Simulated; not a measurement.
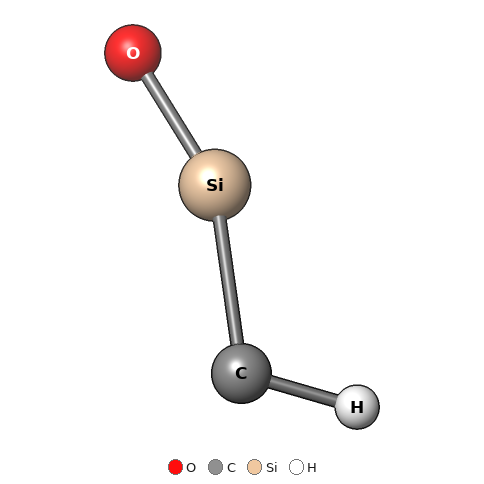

Charge +1, singlet. Computed geometry: PBE0-D4/def2-TZVP optimisation. No frequency run is at hand to confirm it as a minimum. Method: RKS PBE0-D4/def2-TZVPP.

What does the calculation give?

The species is CHOSi⁺.
- HOMO energy (Kohn–Sham orbital): −15.58 eV
- LUMO energy (Kohn–Sham orbital): −12.67 eV
- HOMO–LUMO gap: 2.91 eV

The PBE0-D4/def2-TZVPP run behind this (4 atoms in its input) needed 1 s on 2 threads of Arm Neoverse V1. The host was shared, and the program was a development build.
